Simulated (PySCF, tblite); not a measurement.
# C₆H₅BF₂: Lewis adducts, NMR shifts

Wanted: Lewis adducts, NMR shifts for C₆H₅BF₂ (`FB(F)c1ccccc1`).

Programs: tblite 0.8.0 and PySCF 2.14.0, with routines of our own; each step states its level. All values are computed. Atoms count from 0.

## (1) The starting structure

14 atoms, charge 0, multiplicity 1; geometry from: start built from the parent or by distance geometry.

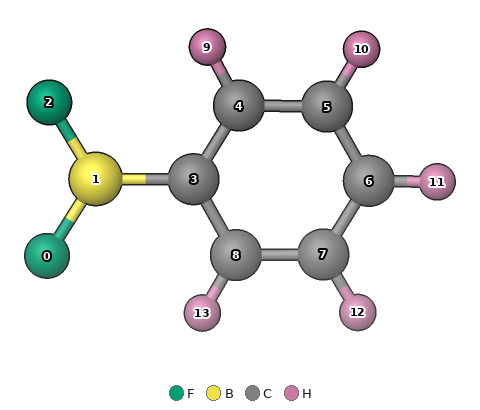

The starting geometry (fluorine teal, boron yellow, carbon grey, hydrogen pink).

## (2) Geometry optimisation with GFN2-xTB

Job settings and geometry (Å):

```
{"job": {"kind": "relax", "xc": "GFN2-xTB", "basis": "xTB"}, "charge": 0, "multiplicity": 1}
F      3.183800    -1.173200    -0.253000
B      2.402200     0.065400    -0.120800
F      3.136400     1.307300    -0.003900
C      0.840200     0.034400    -0.054800
C      0.108600     1.206500     0.122900
C     -1.296300     1.173000     0.159100
C     -1.959300    -0.040300     0.068400
C     -1.226700    -1.225100    -0.060600
C      0.168100    -1.210800    -0.123800
H      0.607400     2.163600     0.187100
H     -1.852200     2.090200     0.273400
H     -3.049300    -0.078200     0.123100
H     -1.772800    -2.176700    -0.117500
H      0.708400    -2.137200    -0.244100
```

The run is started by

```
$ OMP_NUM_THREADS=1 python redox_run.py task.json out
```

One launch serves the whole session: the jobs run in the order shown.

The log of the run:

```text
step      E/eV     max force
  0    -711.59058    3.713
  1    -711.99708    2.570
  2    -712.09867    3.535
  3    -712.21305    0.701
  4    -712.23683    0.443
  5    -712.25480    0.174
  6    -712.25597    0.098
  7    -712.25701    0.065
  8    -712.25728    0.058
  9    -712.25778    0.035
 10    -712.25793    0.029
 11    -712.25802    0.023
 12    -712.25808    0.028
 13    -712.25815    0.021
 14    -712.25818    0.014
 15    -712.25820    0.011
 16    -712.25821    0.012
 17    -712.25823    0.014
 18    -712.25825    0.011
 19    -712.25826    0.008
```

Relaxation path:

| step | energy from step 0 (eV) | largest force (eV/Å) |
| --- | --- | --- |
| 0 | 0.0000 | 3.7127 |
| 1 | -0.4065 | 2.5696 |
| 2 | -0.5081 | 3.5345 |
| 3 | -0.6225 | 0.7008 |
| 4 | -0.6463 | 0.4425 |
| 5 | -0.6642 | 0.1738 |
| 6 | -0.6654 | 0.0982 |
| 7 | -0.6664 | 0.0645 |
| 8 | -0.6667 | 0.0580 |
| 9 | -0.6672 | 0.0354 |
| 10 | -0.6673 | 0.0289 |
| 11 | -0.6674 | 0.0233 |
| 12 | -0.6675 | 0.0279 |
| 13 | -0.6676 | 0.0212 |
| 14 | -0.6676 | 0.0142 |
| 15 | -0.6676 | 0.0109 |
| 16 | -0.6676 | 0.0124 |
| 17 | -0.6676 | 0.0139 |
| 18 | -0.6677 | 0.0110 |
| 19 | -0.6677 | 0.0083 |

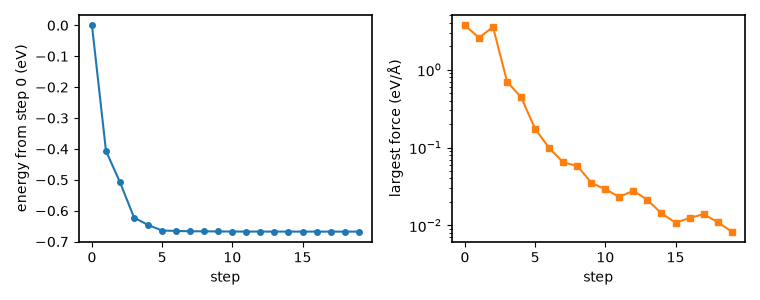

Energy and force, step by step.

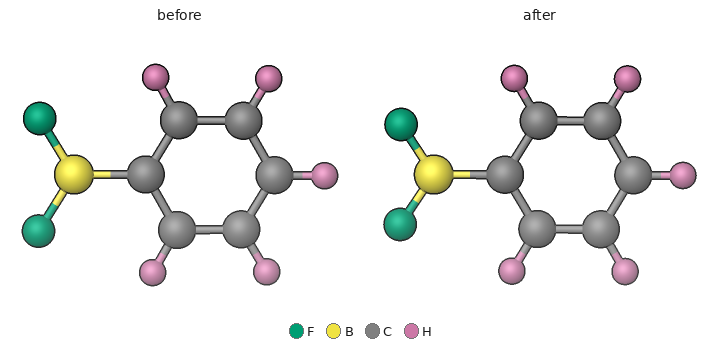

Before and after, at one scale.

Close pairs (by a distance rule), those that changed most:

| bond | before (Å) | after (Å) | change (Å) |
| --- | --- | --- | --- |
| F0–B1 | 1.471 | 1.322 | -0.149 |
| B1–F2 | 1.447 | 1.321 | -0.126 |
| C4–C5 | 1.406 | 1.382 | -0.024 |
| C7–H12 | 1.099 | 1.080 | -0.019 |
| C3–C8 | 1.417 | 1.400 | -0.017 |
| C7–C8 | 1.396 | 1.382 | -0.015 |
| C6–C7 | 1.399 | 1.386 | -0.013 |
| B1–C3 | 1.564 | 1.551 | -0.012 |

The end geometry stands in the next job.

## (3) Infrared spectrum with GFN2-xTB

Job settings and geometry (Å):

```
{"job": {"kind": "ir", "xc": "GFN2-xTB", "basis": "xTB"}, "charge": 0, "multiplicity": 1}
F      3.135585    -1.027701    -0.243901
B      2.394729     0.057569    -0.103317
F      3.096111     1.174614    -0.023006
C      0.845073     0.021759    -0.038773
C      0.101666     1.198894     0.107448
C     -1.278459     1.164120     0.163239
C     -1.945832    -0.047584     0.078217
C     -1.228604    -1.224854    -0.064589
C      0.151299    -1.191111    -0.124013
H      0.624642     2.141562     0.175703
H     -1.837347     2.081550     0.273626
H     -3.024778    -0.073937     0.122434
H     -1.748354    -2.169133    -0.129306
H      0.712912    -2.106692    -0.238095
```

The log of the run:

```text
mode    cm-1     km/mol
  1      57.7      0.00
  2     118.2      1.01
  3     126.4      0.66
  4     308.1      6.47
  5     360.0      0.00
  6     370.9      8.84
  7     396.1      0.98
  8     520.3     21.53
  9     558.8     96.21
 10     588.2      0.04
 11     669.6     23.24
 12     707.5      0.00
 13     747.1      3.15
 14     881.8      0.00
 15     914.3      0.03
 16     932.8      0.00
 17     936.3      0.00
 18     972.1      7.27
 19    1078.6     10.18
 20    1099.3     36.00
 21    1118.1      2.59
 22    1182.1      0.03
 23    1200.4     11.77
 24    1258.0    329.74
 25    1282.1      6.47
 26    1297.5    564.61
 27    1316.1      0.74
 28    1421.5      9.80
 29    1463.9     52.21
 30    1570.7      2.18
 31    1594.7     33.15
 32    3077.0      0.07
 33    3080.9      1.00
 34    3085.8     30.48
 35    3091.9     71.99
 36    3096.1     21.57
ZPE 254.091  H(298)-E 276.948  G(298)-E 170.298 kJ/mol  S 357.70 J/(mol K)
```

The strongest bands and the atoms that carry them (share of the mass-weighted mode):

| cm⁻¹ | km/mol | atoms |
| --- | --- | --- |
| 559 | 96.2 | B1 56 %, C3 11 % |
| 1099 | 36.0 | C3 21 %, B1 11 %, H12 11 %, H10 11 % |
| 1258 | 329.7 | B1 72 %, F0 13 %, F2 13 % |
| 1298 | 564.6 | B1 54 %, C3 17 % |
| 1464 | 52.2 | C3 16 %, C5 13 %, C7 13 %, C8 10 % |
| 1595 | 33.1 | C7 21 %, C5 21 %, C8 21 %, C4 21 % |
| 3086 | 30.5 | H13 34 %, H9 31 %, H11 26 % |
| 3092 | 72.0 | H9 26 %, H10 25 %, H13 22 %, H12 19 % |

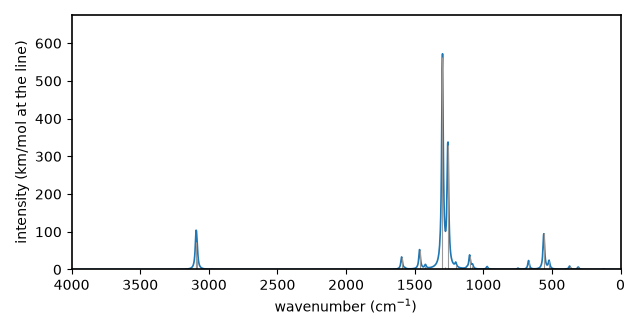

The infrared spectrum from these modes, unscaled. Lines are broadened to a width of 14 cm⁻¹ (Lorentzian).

## (4) Relaxing the molecule at PBE0-D3(BJ)/ma-def2-SVP

The job, as its differences from that of step 3:

```diff
@@ -1,2 +1,2 @@
-{"job": {"kind": "ir", "xc": "GFN2-xTB", "basis": "xTB"}, "charge": 0, "multiplicity": 1}
+{"job": {"xc": "PBE0", "basis": "ma-def2-SVP", "d3": "d3bj", "grid": 1, "kind": "geom"}, "charge": 0, "multiplicity": 1}
 F      3.135585    -1.027701    -0.243901
```

The log of the run:

```text
step   0  E = -455.50938337  max force = 0.009296
step   1  E = -455.51090869  max force = 0.002538
step   2  E = -455.51096007  max force = 0.000422
step   3  E = -455.51096969  max force = 0.000673
step   4  E = -455.51096332  max force = 0.002065
step   5  E = -455.51099097  max force = 0.000895
step   6  E = -455.51100812  max force = 0.000123
step   7  E = -455.51101360  max force = 0.000095
optimisation converged
```

Run time: 51 s. Hardware: 1 thread of AMD EPYC 9R45, shared host; peak memory 0.91 GiB.

Step by step:

| step | energy from step 0 (eV) | largest force component (eV/Å) |
| --- | --- | --- |
| 0 | 0.0000 | 0.4780 |
| 1 | -0.0415 | 0.1305 |
| 2 | -0.0429 | 0.0217 |
| 3 | -0.0432 | 0.0346 |
| 4 | -0.0430 | 0.1062 |
| 5 | -0.0437 | 0.0460 |
| 6 | -0.0442 | 0.0063 |
| 7 | -0.0444 | 0.0049 |

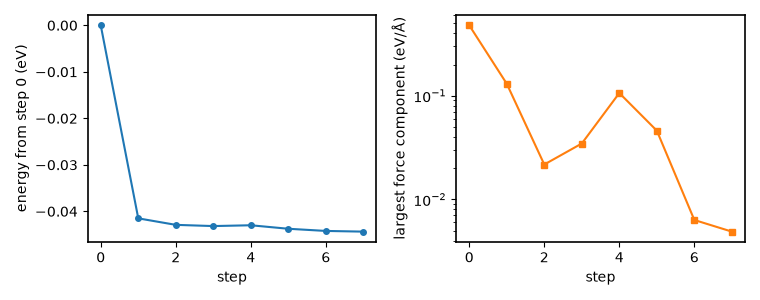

Energy and largest force along the relaxation.

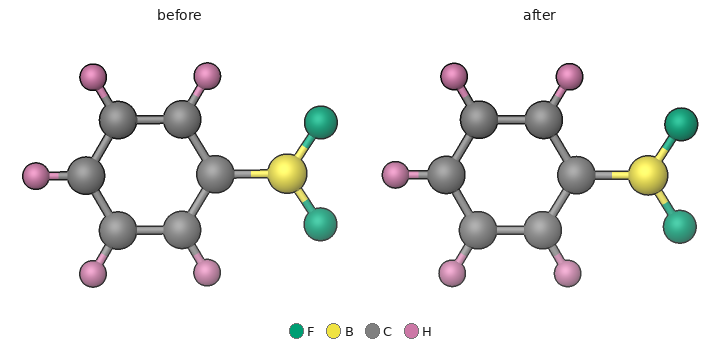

Before and after, at one scale.

Close pairs (by a distance rule), those that changed most:

| bond | before (Å) | after (Å) | change (Å) |
| --- | --- | --- | --- |
| C4–H9 | 1.080 | 1.093 | +0.013 |
| C8–H13 | 1.080 | 1.093 | +0.013 |
| C6–H11 | 1.080 | 1.093 | +0.013 |
| C7–H12 | 1.080 | 1.092 | +0.013 |
| C5–H10 | 1.080 | 1.092 | +0.013 |
| C7–C8 | 1.382 | 1.392 | +0.010 |
| C4–C5 | 1.382 | 1.392 | +0.010 |
| C5–C6 | 1.386 | 1.396 | +0.010 |

Final coordinates:

```xyz
14
C6H5BF2
F     3.10822   -1.07042   -0.19839
B     2.39799    0.03276   -0.00664
F     3.08466    1.15121    0.18164
C     0.85429    0.01319   -0.00362
C     0.12203    1.19822    0.17634
C    -1.26990    1.18010    0.17636
C    -1.94766   -0.02722   -0.00105
C    -1.23592   -1.21457   -0.17966
C     0.15587   -1.19237   -0.18210
H     0.65481    2.14245    0.31629
H    -1.83027    2.10761    0.31486
H    -3.04046   -0.04272   -0.00005
H    -1.76957   -2.15778   -0.31715
H     0.71562   -2.12069   -0.32274
```

| at the end point | value |
| --- | --- |
| point group (found at 0.08 Å tolerance) | C2v |
| rotational constants (GHz, main isotopes) | 3.682, 1.100, 0.847 |
| dipole moment (D) | 2.55 |

## (5) Optimising the geometry with GFN2-xTB

This step treats CO, `[C-]#[O+]`.

Job settings and geometry (Å):

```
{"job": {"kind": "relax", "xc": "GFN2-xTB", "basis": "xTB"}, "charge": 0, "multiplicity": 1}
C      0.575300    -0.006100    -0.005300
O     -0.569800     0.008700    -0.023000
```

The log of the run:

```text
step      E/eV     max force
  0    -166.56467    2.104
  1    -166.46164    6.113
  2    -166.58361    0.322
  3    -166.58402    0.046
  4    -166.58403    0.000
```

Hardware: 1 thread of AMD EPYC 9R45, shared host.

The steps of the relaxation: (the energy doesn't fall at every step)

| step | energy from step 0 (eV) | largest force (eV/Å) |
| --- | --- | --- |
| 0 | 0.0000 | 2.1044 |
| 1 | 0.1030 | 6.1132 |
| 2 | -0.0189 | 0.3221 |
| 3 | -0.0194 | 0.0460 |
| 4 | -0.0194 | 0.0000 |

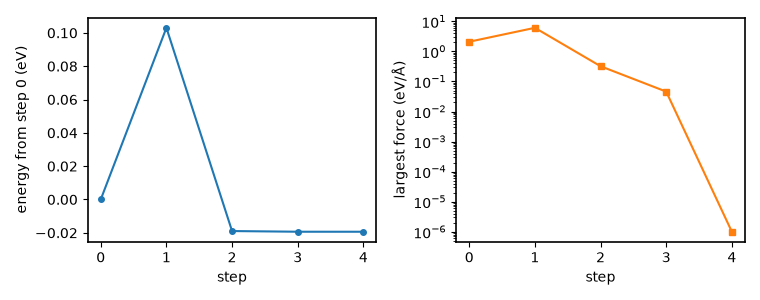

Energy and largest force along the relaxation.

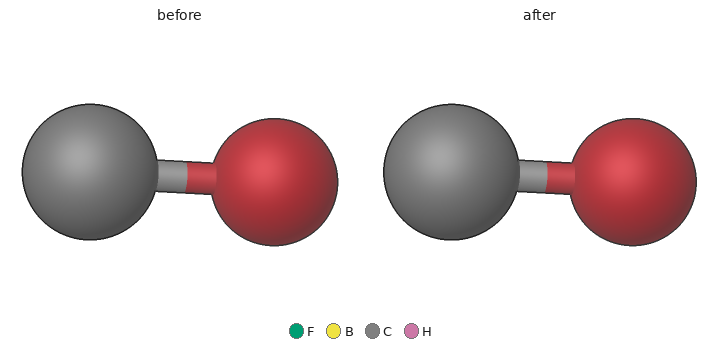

Before and after, at one scale.

The bond:

| bond | before (Å) | after (Å) | change (Å) |
| --- | --- | --- | --- |
| C0–O1 | 1.145 | 1.127 | -0.018 |

The final coordinates are the input of the step that follows.

## (6) Vibrational analysis with GFN2-xTB

Job settings and geometry (Å):

```
{"job": {"kind": "ir", "xc": "GFN2-xTB", "basis": "xTB"}, "charge": 0, "multiplicity": 1}
C      0.566301    -0.006001    -0.005421
O     -0.560788     0.008538    -0.022876
```

The log of the run:

```text
mode    cm-1     km/mol
  1    2223.2     26.97
ZPE 13.298  H(298)-E 21.974  G(298)-E -36.937 kJ/mol  S 197.59 J/(mol K)
```

The strongest bands and the atoms that carry them (share of the mass-weighted mode):

| cm⁻¹ | km/mol | atoms |
| --- | --- | --- |
| 2223 | 27.0 | C0 57 %, O1 43 % |

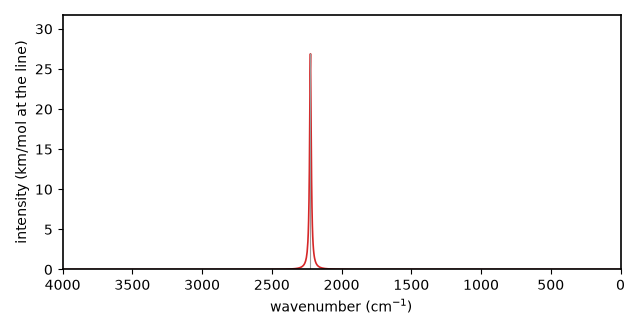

The infrared spectrum from these modes, unscaled. Lines are broadened to a width of 14 cm⁻¹ (Lorentzian).

## (7) Geometry optimisation at PBE0-D3(BJ)/ma-def2-SVP

This step treats CO, `[C-]#[O+]`.

Job settings and geometry (Å):

```
{"job": {"xc": "PBE0", "basis": "ma-def2-SVP", "d3": "d3bj", "grid": 1, "kind": "geom"}, "charge": 0, "multiplicity": 1}
C      0.566301    -0.006001    -0.005421
O     -0.560788     0.008538    -0.022876
```

The log of the run:

```text
step   0  E = -113.10002601  max force = 0.002667
step   1  E = -113.10002859  max force = 0.000125
optimisation converged
```

It took 0.19 s on 1 thread of AMD EPYC 9R45, shared host.

The steps of the relaxation:

| step | energy from step 0 (eV) | largest force component (eV/Å) |
| --- | --- | --- |
| 0 | 0.0000 | 0.1371 |
| 1 | -0.0001 | 0.0064 |

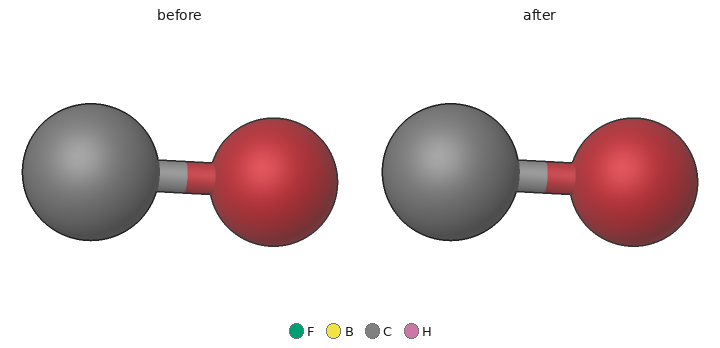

The geometry before (left) and after (right).

The bond:

| bond | before (Å) | after (Å) | change (Å) |
| --- | --- | --- | --- |
| C0–O1 | 1.127 | 1.128 | +0.001 |

The end geometry:

| atom | x (Å) | y (Å) | z (Å) |
| --- | --- | --- | --- |
| C0 | 0.56685 | -0.00596 | -0.00552 |
| O1 | -0.56135 | 0.00849 | -0.02280 |

| at the end point | value |
| --- | --- |
| point group (found at 0.08 Å tolerance) | Cinfv |
| rotational constants (GHz, main isotopes) | 57.889, 57.889 |
| dipole moment (D) | 0.10 |

## (8) Single point (C6H5BF2): wB97X-D3(BJ)/ma-def2-SVP

Geometry: PBE0-D3(BJ)/ma-def2-SVP.

Job settings and geometry (Å):

```
{"job": {"kind": "sp", "xc": "wB97X", "basis": "ma-def2-SVP", "d3": "d3bj", "grid": 2}, "charge": 0, "multiplicity": 1}
F      3.108224    -1.070420    -0.198394
B      2.397995     0.032756    -0.006643
F      3.084661     1.151212     0.181643
C      0.854287     0.013193    -0.003623
C      0.122026     1.198221     0.176342
C     -1.269903     1.180104     0.176356
C     -1.947657    -0.027221    -0.001051
C     -1.235922    -1.214573    -0.179658
C      0.155868    -1.192366    -0.182099
H      0.654814     2.142451     0.316294
H     -1.830267     2.107609     0.314857
H     -3.040455    -0.042717    -0.000046
H     -1.769567    -2.157783    -0.317147
H      0.715616    -2.120694    -0.322736
```

The log of the run:

```text
coarse grid: 12880 points
cycle   1  E = -456.0002877805  dE =  1.738e+00  |g| = 6.138e-01  |ddm| = 9.232e+00
cycle   2  E = -456.0273509245  dE = -2.706e-02  |g| = 5.994e-01  |ddm| = 2.498e+00
cycle   3  E = -456.0812852869  dE = -5.393e-02  |g| = 5.069e-02  |ddm| = 1.226e+00
cycle   4  E = -456.0819508023  dE = -6.655e-04  |g| = 2.058e-02  |ddm| = 2.343e-01
cycle   5  E = -456.0820536991  dE = -1.029e-04  |g| = 6.409e-03  |ddm| = 6.877e-02
cycle   6  E = -456.0820648296  dE = -1.113e-05  |g| = 1.321e-03  |ddm| = 1.659e-02
cycle   7  E = -456.0820654975  dE = -6.679e-07  |g| = 5.196e-04  |ddm| = 7.280e-03
final grid: 128528 points
cycle   8  E = -456.1401447634  dE = -3.337e-05  |g| = 7.042e-03  |ddm| = 1.014e-01
cycle   9  E = -456.1401451180  dE = -3.546e-07  |g| = 7.130e-03  |ddm| = 1.910e-02
cycle  10  E = -456.1401526438  dE = -7.526e-06  |g| = 3.055e-04  |ddm| = 9.786e-03
cycle  11  E = -456.1401526640  dE = -2.016e-08  |g| = 1.742e-04  |ddm| = 1.320e-03
cycle  12  E = -456.1401526721  dE = -8.129e-09  |g| = 3.309e-05  |ddm| = 4.319e-04
converged SCF energy = -456.1401526721
```

Wall time 5.3 s (1 thread of AMD EPYC 9R45, shared host); peak memory 0.94 GiB.

## (9) Optimising the geometry with GFN2-xTB

This step treats C6H6BF2−, `F[BH-](F)c1ccccc1`.

Job settings and geometry (Å):

```
{"job": {"kind": "relax", "xc": "GFN2-xTB", "basis": "xTB"}, "charge": -1, "multiplicity": 1}
F      3.124500    -1.076500    -0.203700
B      2.387300     0.041400    -0.029700
F      3.102100     1.143600     0.184800
C      0.851800     0.027800    -0.024200
C      0.118800     1.194400     0.187700
C     -1.280900     1.178400     0.167600
C     -1.947200    -0.021400    -0.012100
C     -1.224500    -1.205600    -0.174600
C      0.164900    -1.199200    -0.183300
H      0.645500     2.139800     0.321600
H     -1.837200     2.103600     0.308000
H     -3.048900    -0.049400    -0.000200
H     -1.780700    -2.155400    -0.300500
H      0.723000    -2.122600    -0.331600
H      2.439800    -0.077000     1.204300
```

The log of the run:

```text
step      E/eV     max force
  0    -730.12148    5.687
  1    -731.06745    3.839
  2    -731.83244    1.842
  3    -731.97010    1.291
  4    -732.11504    1.079
  5    -732.17819    0.581
  6    -732.20863    0.614
  7    -732.22998    0.450
  8    -732.24735    0.325
  9    -732.25588    0.318
 10    -732.26634    0.342
 11    -732.27673    0.322
 12    -732.28471    0.206
 13    -732.28975    0.159
 14    -732.29276    0.139
 15    -732.29542    0.151
 16    -732.29844    0.135
 17    -732.30149    0.140
 18    -732.30423    0.135
 19    -732.30612    0.085
 20    -732.30766    0.102
 21    -732.30917    0.104
 22    -732.31058    0.131
 23    -732.31188    0.110
 24    -732.31296    0.079
 25    -732.31392    0.083
 26    -732.31515    0.109
 27    -732.31707    0.144
 28    -732.31961    0.130
 29    -732.32207    0.117
 30    -732.32391    0.091
 31    -732.32508    0.073
 32    -732.32581    0.068
 33    -732.32634    0.061
 34    -732.32670    0.046
 35    -732.32691    0.031
 36    -732.32706    0.026
 37    -732.32720    0.028
 38    -732.32732    0.030
 39    -732.32740    0.025
 40    -732.32744    0.016
 41    -732.32747    0.009
```

Relaxation path: (not every step is listed)

| step | energy from step 0 (eV) | largest force (eV/Å) |
| --- | --- | --- |
| 0 | 0.0000 | 5.6866 |
| 1 | -0.9460 | 3.8387 |
| 2 | -1.7110 | 1.8419 |
| 3 | -1.8486 | 1.2913 |
| 4 | -1.9936 | 1.0795 |
| 5 | -2.0567 | 0.5808 |
| 6 | -2.0871 | 0.6143 |
| 7 | -2.1085 | 0.4500 |
| 8 | -2.1259 | 0.3245 |
| 10 | -2.1449 | 0.3423 |
| 12 | -2.1632 | 0.2060 |
| 14 | -2.1713 | 0.1390 |
| 16 | -2.1770 | 0.1352 |
| 18 | -2.1827 | 0.1350 |
| 20 | -2.1862 | 0.1015 |
| 22 | -2.1891 | 0.1309 |
| 24 | -2.1915 | 0.0793 |
| 26 | -2.1937 | 0.1089 |
| 28 | -2.1981 | 0.1298 |
| 30 | -2.2024 | 0.0906 |
| 32 | -2.2043 | 0.0679 |
| 34 | -2.2052 | 0.0461 |
| 36 | -2.2056 | 0.0265 |
| 37 | -2.2057 | 0.0278 |
| 38 | -2.2058 | 0.0296 |
| 39 | -2.2059 | 0.0250 |
| 40 | -2.2060 | 0.0155 |
| 41 | -2.2060 | 0.0095 |

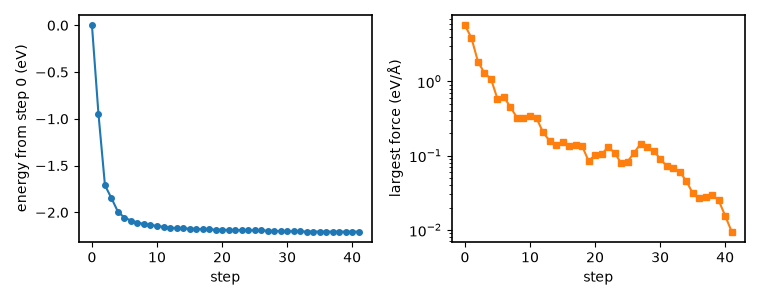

Energy and largest force along the relaxation.

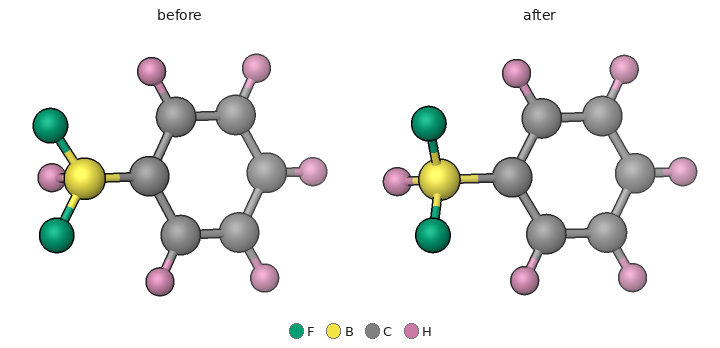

Before and after, at one scale.

Distances of close pairs at the start and the end, largest changes first:

| bond | before (Å) | after (Å) | change (Å) |
| --- | --- | --- | --- |
| B1–C3 | 1.536 | 1.633 | +0.098 |
| B1–F2 | 1.331 | 1.424 | +0.093 |
| F0–B1 | 1.350 | 1.424 | +0.074 |
| C3–C8 | 1.415 | 1.393 | -0.022 |
| C7–H12 | 1.108 | 1.086 | -0.022 |
| B1–H14 | 1.241 | 1.223 | -0.018 |
| C6–H11 | 1.102 | 1.085 | -0.017 |
| C4–C5 | 1.400 | 1.384 | -0.016 |

The final coordinates are the input of the step that follows.

(Continued in part 2 of 4.)
